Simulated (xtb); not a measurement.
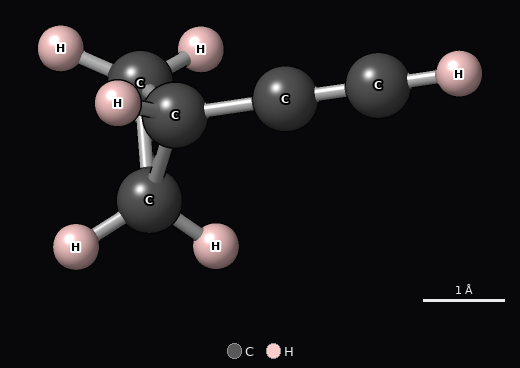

*The input geometry (ball-and-stick view, seen at a tilt).*

Bond lengths as drawn: C–C 1.20 to 1.51 Å and C–H 1.05 to 1.08 Å.

C₅H₆: molecular dynamics

C₅H₆ (Cyclopropylacetylene), computed with GFN2-xTB (xtb 6.7.1 later snapshot).

The geometry was optimised with GFN2-xTB.

### Output
```
* xtb version 6.7.1
   ID    Z sym.   atoms
    1    6 c      1-5
    2    1 h      6-11

           -------------------------------------------------
          |                Calculation Setup                |
           -------------------------------------------------

          program call               : xtb --gfn 2 --md -I detailed.inp -- mol.coord
          coordinate file            : mol.coord
          omp threads                :                     1

           -------------------------------------------------
          |                 G F N 2 - x T B                 |
           -------------------------------------------------

      * Hamiltonian:
        H0-scaling (s, p, d)           1.850000    2.230000    2.230000
        zeta-weighting                 0.500000
      * Dispersion:
        s8                             2.700000
        a1                             0.520000
        a2                             5.000000
        s9                             5.000000
      * Repulsion:
        kExp                           1.500000    1.000000
        rExp                           1.000000
      * Coulomb:
        alpha                          2.000000
        third order                    shell-resolved
        anisotropic                    true
        a3                             3.000000
        a5                             4.000000
        cn-shift                       1.200000
        cn-exp                         4.000000
        max-rad                        5.000000

          ...................................................
          :                      SETUP                      :
          :.................................................:
          :  # basis functions                  26          :
          :  # atomic orbitals                  26          :
          :  # shells                           16          :
          :  # electrons                        26          :
          :  max. iterations                   250          :
          :  Hamiltonian                  GFN2-xTB          :
          :  restarted?                      false          :
          :  GBSA solvation                  false          :
          :  PC potential                    false          :
          :  electronic temp.          300.0000000     K    :
          :  accuracy                    1.0000000          :
          :  -> integral cutoff          0.2500000E+02      :
          :  -> integral neglect         0.1000000E-07      :
          :  -> SCF convergence          0.1000000E-05 Eh   :
          :  -> wf. convergence          0.1000000E-03 e    :
          :  Broyden damping             0.4000000          :
          :  net charge                          0          :
          :  unpaired electrons                  0          :
          ...................................................

 iter      E             dE          RMSdq      gap      omega  full diag
   1    -13.9494335 -0.139494E+02  0.542E+00    6.41       0.0  T
   2    -13.9585978 -0.916428E-02  0.327E+00    6.37       1.0  T
   3    -13.9215307  0.370671E-01  0.197E+00    6.37       1.0  T
   4    -13.9619296 -0.403989E-01  0.360E-01    6.29       1.0  T
   5    -13.9628978 -0.968241E-03  0.722E-02    6.30       1.0  T
   6    -13.9629116 -0.137331E-04  0.364E-02    6.31       1.0  T
   7    -13.9629144 -0.285347E-05  0.158E-02    6.30       1.9  T
   8    -13.9629148 -0.347415E-06  0.142E-03    6.31      21.2  T
   9    -13.9629148 -0.923000E-09  0.585E-04    6.31      51.6  T
  10    -13.9629148 -0.251781E-10  0.138E-04    6.31     217.8  T

   *** convergence criteria satisfied after 10 iterations ***

         #    Occupation            Energy/Eh            Energy/eV
      -------------------------------------------------------------
         1        2.0000           -0.6476992             -17.6248
       ...           ...                  ...                  ...
         7        2.0000           -0.4924271             -13.3996
         8        2.0000           -0.4558106             -12.4032
         9        2.0000           -0.4555471             -12.3961
        10        2.0000           -0.4489523             -12.2166
        11        2.0000           -0.4369570             -11.8902
        12        2.0000           -0.4013033             -10.9200
        13        2.0000           -0.3893365             -10.5944 (HOMO)
        14                         -0.1576300              -4.2893 (LUMO)
        15                         -0.1474006              -4.0110
        16                         -0.0227792              -0.6199
        17                          0.0623941               1.6978
        18                          0.1164132               3.1678
       ...                                ...                  ...
        26                          1.4513878              39.4943
      -------------------------------------------------------------
                  HL-Gap            0.2317065 Eh            6.3051 eV
             Fermi-level           -0.2734832 Eh           -7.4419 eV

 SCC (total)                   0 d,  0 h,  0 min,  0.003 sec
 SCC setup                      ...        0 min,  0.000 sec (  1.579%)
 Dispersion                     ...        0 min,  0.000 sec (  1.367%)
 classical contributions        ...        0 min,  0.000 sec (  0.192%)
 integral evaluation            ...        0 min,  0.000 sec ( 12.725%)
 iterations                     ...        0 min,  0.002 sec ( 53.233%)
 molecular gradient             ...        0 min,  0.001 sec ( 28.230%)
 printout                       ...        0 min,  0.000 sec (  2.398%)

         :::::::::::::::::::::::::::::::::::::::::::::::::::::
         ::                     SUMMARY                     ::
         :::::::::::::::::::::::::::::::::::::::::::::::::::::
         :: total energy             -13.662383740191 Eh    ::
         :: gradient norm              0.000052130391 Eh/a0 ::
         :: HOMO-LUMO gap              6.305054388911 eV    ::
         ::.................................................::
         :: SCC energy               -13.962911151660 Eh    ::
         :: -> isotropic ES            0.002689564874 Eh    ::
         :: -> anisotropic ES          0.001657344588 Eh    ::
         :: -> anisotropic XC          0.014571187458 Eh    ::
         :: -> dispersion             -0.005371596354 Eh    ::
         :: repulsion energy           0.300527411469 Eh    ::
         :: add. restraining           0.000000000000 Eh    ::
         :: total charge              -0.000000000000 e     ::
         :::::::::::::::::::::::::::::::::::::::::::::::::::::

           -------------------------------------------------
          |                Property Printout                |
           -------------------------------------------------

    * Orbital Energies and Occupations

         #    Occupation            Energy/Eh            Energy/eV
      -------------------------------------------------------------
         1        2.0000           -0.6476992             -17.6248
         2        2.0000           -0.6053525             -16.4725
         3        2.0000           -0.5748055             -15.6413
         4        2.0000           -0.5695962             -15.4995
         5        2.0000           -0.5379318             -14.6379
         6        2.0000           -0.5149500             -14.0125
         7        2.0000           -0.4924271             -13.3996
         8        2.0000           -0.4558106             -12.4032
         9        2.0000           -0.4555471             -12.3961
        10        2.0000           -0.4489523             -12.2166
        11        2.0000           -0.4369570             -11.8902
        12        2.0000           -0.4013033             -10.9200
        13        2.0000           -0.3893365             -10.5944 (HOMO)
        14                         -0.1576300              -4.2893 (LUMO)
        15                         -0.1474006              -4.0110
        16                         -0.0227792              -0.6199
        17                          0.0623941               1.6978
        18                          0.1164132               3.1678
        19                          0.1303466               3.5469
        20                          0.1689271               4.5967
        21                          0.2316121               6.3025
        22                          0.2985222               8.1232
        23                          0.3229355               8.7875
        24                          0.3500607               9.5256
       ...                                ...                  ...
        26                          1.4513878              39.4943
      -------------------------------------------------------------
                  HL-Gap            0.2317065 Eh            6.3051 eV
             Fermi-level           -0.2734832 Eh           -7.4419 eV

     #   Z          covCN         q      C6AA      α(0)
     1   6          1.909    -0.114    34.276     9.455
     2   6          1.965    -0.027    31.795     9.106
     3   6          3.858     0.003    20.490     6.438
     4   6          3.808    -0.058    21.611     6.618
     5   6          3.808    -0.058    21.611     6.618
     6   1          0.928     0.070     2.082     2.256
     7   1          0.925     0.041     2.433     2.439
     8   1          0.926     0.033     2.548     2.496
     9   1          0.926     0.039     2.467     2.456
    10   1          0.926     0.033     2.548     2.496
    11   1          0.926     0.039     2.467     2.456

 Mol. C6AA /au·bohr⁶  :       1197.252210
 Mol. C8AA /au·bohr⁸  :      28343.787918
 Mol. α(0) /au        :         52.834878

Wiberg/Mayer (AO) data.
largest (>0.10) Wiberg bond orders for each atom

 ---------------------------------------------------------------------------
     #   Z sym  total        # sym  WBO       # sym  WBO       # sym  WBO
 ---------------------------------------------------------------------------
     1   6      3.975 --     2      2.868     6      0.972
     2   6      3.980 --     1      2.868     3      1.077
     3   6      3.949 --     2      1.077     7      0.957     5      0.940
                             4      0.940
     4   6      3.948 --     5      0.992     9      0.981     8      0.981
                             3      0.940
     5   6      3.948 --     4      0.992    11      0.981    10      0.981
                             3      0.940
     6   1      0.995 --     1      0.972
     7   1      0.998 --     3      0.957
     8   1      0.999 --     4      0.981
     9   1      0.999 --     4      0.981
    10   1      0.999 --     5      0.981
    11   1      0.999 --     5      0.981
 ---------------------------------------------------------------------------

Topologies differ in total number of bonds
Writing topology from bond orders to xtbtopo.mol

molecular dipole:
                 x           y           z       tot (Debye)
 q only:        0.094      -0.234      -0.015
   full:        0.105      -0.242      -0.011       0.672
molecular quadrupole (traceless):
                xx          xy          yy          xz          yz          zz
 q only:        0.238      -0.405      -0.055       0.191      -0.215      -0.183
  q+dip:        0.824      -3.683       1.498       1.249      -1.058      -2.322
   full:        0.704      -1.960       0.450       0.855      -0.679      -1.154

           -------------------------------------------------
          | TOTAL ENERGY              -13.662383740191 Eh   |
          | GRADIENT NORM               0.000052130391 Eh/α |
          | HOMO-LUMO GAP               6.305054388911 eV   |
           -------------------------------------------------
           -------------------------------------------------
          |               Molecular Dynamics                |
           -------------------------------------------------
 trajectories on xtb.trj or xtb.trj.<n>

 MD time /ps        :    0.20
 dt /fs             :    0.50
 SCC accuracy       :    2.00
 temperature /K     :  300.00
 max steps          :   400
 block length (av.) :  5000
 dumpstep(trj) /fs  :   20.00    40
 dumpstep(coords)/fs: 1000.00  2000
 H atoms mass (amu) :     1
 # deg. of freedom  :    33
 SHAKE off
         time (ps)    <Epot>      Ekin   <T>   T     Etot       error
      0    0.00      0.00000   0.0827    0.    0.   -13.57973    0.0000
    200    0.10    -13.55772   0.0370  702.  708.   -13.58579   -0.0028
 average properties
 Epot               :  -13.591201157590517
 Epot (accurate SCC):  -13.625185047913583
 Ekin               :   3.6447908317982614E-002
 Etot               :  -13.554753249272533
 T                  :   697.53636372256790
 normal exit of md()

------------------------------------------------------------------------
------------------------------------------------------------------------
 total:
 *  cpu-time:     0 d,  0 h,  0 min,  0.978 sec
 * ratio c/w:     0.999 speedup
 SCF:
 *  cpu-time:     0 d,  0 h,  0 min,  0.003 sec
 * ratio c/w:     1.000 speedup
 MD:
 *  cpu-time:     0 d,  0 h,  0 min,  0.969 sec
 * ratio c/w:     0.999 speedup
```

### Standard error
```
normal termination of xtb
```

### Trajectory as extended XYZ (Å, eV, eV/Å), 10 frames, from step=0 to step=9
```
11
Properties=species:S:1:pos:R:3 step=0 time_fs=0.0 energy=-371.77240
C    -0.8805    2.3183    0.1883
C    -0.2458    1.3063    0.2787
C     0.4954    0.0892    0.3721
C    -0.2442   -1.2232    0.3550
C     0.5720   -0.8171   -0.8289
H    -1.4280    3.2098    0.1166
H     1.3746    0.1609    1.0029
H     0.1202   -2.0169    0.9897
H    -1.3196   -1.1906    0.2661
H     1.5040   -1.3284   -1.0174
H     0.0518   -0.5083   -1.7230
11
Properties=species:S:1:pos:R:3 step=1 time_fs=20.0 energy=-370.70999
C    -0.7875    2.3888    0.2326
C    -0.3935    1.2455    0.2104
C     0.4550    0.0848    0.3576
C    -0.2043   -1.2087    0.3786
C     0.5822   -0.8425   -0.7979
H    -1.2767    3.2707   -0.0220
H     1.4220    0.0786    0.8596
H     0.0704   -2.0847    0.9033
H    -1.1881   -1.3395    0.3922
H     1.6173   -1.0800   -1.1281
H     0.1142   -0.4116   -1.6025
11
Properties=species:S:1:pos:R:3 step=2 time_fs=40.0 energy=-370.73902
C    -0.7809    2.4259    0.1807
C    -0.3425    1.3059    0.2409
C     0.3834    0.0930    0.3583
C    -0.1390   -1.3112    0.3474
C     0.5704   -0.7873   -0.8239
H    -1.2852    3.3114    0.3838
H     1.1777    0.3091    1.1257
H     0.1447   -1.9896    1.1565
H    -1.2156   -1.5025    0.4027
H     1.4272   -1.5206   -1.0187
H     0.0374   -0.8769   -1.7111
11
Properties=species:S:1:pos:R:3 step=3 time_fs=60.0 energy=-370.69279
C    -0.8352    2.4283    0.1997
C    -0.3019    1.3548    0.3004
C     0.4065    0.0749    0.3293
C    -0.1889   -1.3154    0.4065
C     0.5679   -0.8862   -0.8416
H    -1.1972    3.3615   -0.0500
H     1.2684    0.4385    0.8825
H     0.2502   -2.1868    1.1082
H    -1.3181   -1.5099    0.1386
H     1.6850   -1.0106   -1.0037
H     0.1141   -0.5221   -1.8295
11
Properties=species:S:1:pos:R:3 step=4 time_fs=80.0 energy=-371.00541
C    -0.8386    2.3581    0.1703
C    -0.3183    1.2704    0.2506
C     0.4948    0.0831    0.3954
C    -0.2471   -1.2122    0.3714
C     0.5885   -0.8442   -0.8248
H    -1.3838    3.2314    0.1653
H     1.3935    0.1529    1.0284
H     0.3979   -1.9385    0.9313
H    -1.4362   -1.1797    0.2999
H     1.5394   -1.2691   -1.0793
H    -0.0782   -0.4117   -1.7207
11
Properties=species:S:1:pos:R:3 step=5 time_fs=100.0 energy=-370.69502
C    -0.8857    2.2599    0.1580
C    -0.2216    1.2618    0.2413
C     0.5467    0.1113    0.3945
C    -0.2828   -1.2133    0.3664
C     0.5681   -0.7301   -0.8093
H    -1.5512    3.0275    0.1408
H     1.4161   -0.0117    0.9878
H     0.1138   -1.9567    0.9965
H    -1.2318   -0.7807    0.2483
H     1.2491   -1.4868   -0.9030
H    -0.1096   -0.6186   -1.7029
11
Properties=species:S:1:pos:R:3 step=6 time_fs=120.0 energy=-370.72425
C    -0.9800    2.1986    0.1596
C    -0.1130    1.3788    0.3319
C     0.5553    0.1187    0.3760
C    -0.3155   -1.1433    0.4132
C     0.5263   -0.9063   -0.8927
H    -1.4336    3.0610   -0.1377
H     1.4163    0.1833    1.0267
H     0.0569   -1.9533    0.9205
H    -1.3081   -1.0339    0.1521
H     1.4967   -1.3246   -1.0154
H     0.2783   -0.2430   -1.6245
11
Properties=species:S:1:pos:R:3 step=7 time_fs=140.0 energy=-370.99098
C    -0.9577    2.1988    0.1178
C    -0.1062    1.3559    0.2975
C     0.5824    0.0991    0.3993
C    -0.3612   -1.1609    0.3560
C     0.5611   -0.7909   -0.8401
H    -1.5714    2.9932    0.2961
H     1.5213    0.1721    0.9344
H    -0.0437   -1.9504    1.0159
H    -1.4036   -1.1042    0.3598
H     1.5292   -1.3500   -0.9677
H    -0.0698   -0.7374   -1.6253
11
Properties=species:S:1:pos:R:3 step=8 time_fs=160.0 energy=-371.07673
C    -0.9091    2.2791    0.1817
C    -0.2333    1.2798    0.2544
C     0.5486    0.0641    0.3761
C    -0.2343   -1.1344    0.3525
C     0.5586   -0.8003   -0.8134
H    -1.4980    3.0634   -0.0869
H     1.3717    0.1103    1.1046
H    -0.1335   -1.9881    1.0193
H    -1.3114   -1.0278    0.4502
H     1.2908   -1.6384   -1.0056
H     0.0971   -0.3315   -1.7185
11
Properties=species:S:1:pos:R:3 step=9 time_fs=180.0 energy=-370.67426
C    -0.8475    2.3191    0.1771
C    -0.2640    1.2749    0.2478
C     0.4619    0.0795    0.3378
C    -0.1989   -1.1840    0.3920
C     0.5246   -0.8298   -0.7734
H    -1.3279    3.2011    0.0866
H     1.4244    0.1923    0.8738
H    -0.0789   -2.1212    1.0293
H    -1.3243   -1.2893    0.1872
H     1.5846   -1.0630   -0.9750
H     0.1915   -0.3892   -1.7980
```

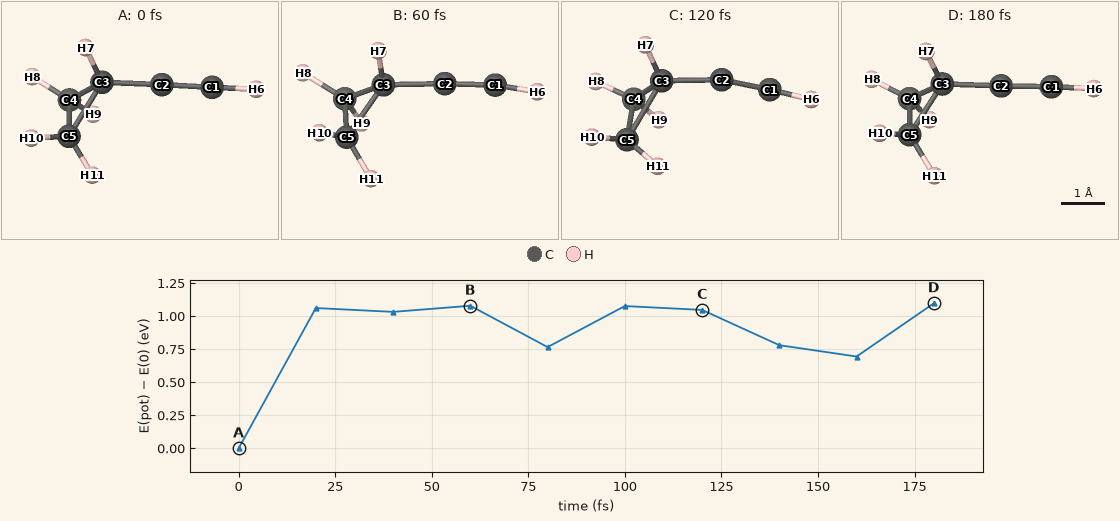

*Frames of the molecular dynamics (ball-and-stick, seen at a tilt) above the curves, on which the letters mark them.*

The trajectory kept here has 10 frames over 180 fs. The potential energy ends 1.098 eV above its first value. After an unweighted best fit of the last frame on the first, the root-mean-square displacement is 0.14 Å, and H10 has moved furthest (0.24 Å).

This output came from the following input.

### Input file (mol.coord)
```
$coord
     -1.663828263688      4.381027663765      0.355778737483  c
     -0.464419092388      2.468568133860      0.526647773672  c
      0.936227013923      0.168563570317      0.703261577279  c
     -0.461527811417     -2.311494098381      0.670777185197  c
      1.080885548763     -1.544114113693     -1.566375087441  c
     -2.698434419659      6.065586223040      0.220247579825  h
      2.597579736388      0.303981344407      1.895111844081  h
      0.227220669225     -3.811331928974      1.870243048281  h
     -2.493739285840     -2.249889026718      0.502893916285  h
      2.842185885960     -2.510349978475     -1.922531770149  h
      0.097868915994     -0.960547789147     -3.256054804514  h
$end
```

### File .CHRG
```
0
```

### File .UHF
```
0
```

### File detailed.inp
```
$md
   temp=300
   time=0.2
   step=0.5
   dump=20
   hmass=1
   shake=0
   nvt=false
$end
```

Command:
```bash
xtb --gfn 2 --md -I detailed.inp -- mol.coord > mol.out 2> xtb.err
```

### Results in brief

```json
{"quantity": "outcome", "value": "finished"}
{"quantity": "trajectory", "value": "10 frames kept, 180 fs"}
{"quantity": "electrons treated", "value": "26"}
{"quantity": "potential energy (first step)", "value": "−13.662384 hartree"}
{"quantity": "dispersion energy (first step)", "value": "−0.005372 hartree"}
{"quantity": "basis functions (first step)", "value": "26"}
{"quantity": "hardware", "value": "1 thread of Arm Neoverse V2, 24 GiB of memory available, shared host"}
{"quantity": "wall time", "value": "0.99 s"}
{"quantity": "peak memory", "value": "0.076 GiB"}
```

### Notes

Settings chosen away from the usual ones: method = gfn2-xtb; task = md; geo = {"prev": "A"}; x = {"md_temperature": 300, "md_time": 0.2, "time_step": 0.5, "md_dump": 20, "hydrogen_mass": 1, "shake": 0, "nvt": "false"}. So short a trajectory is not equilibrated.
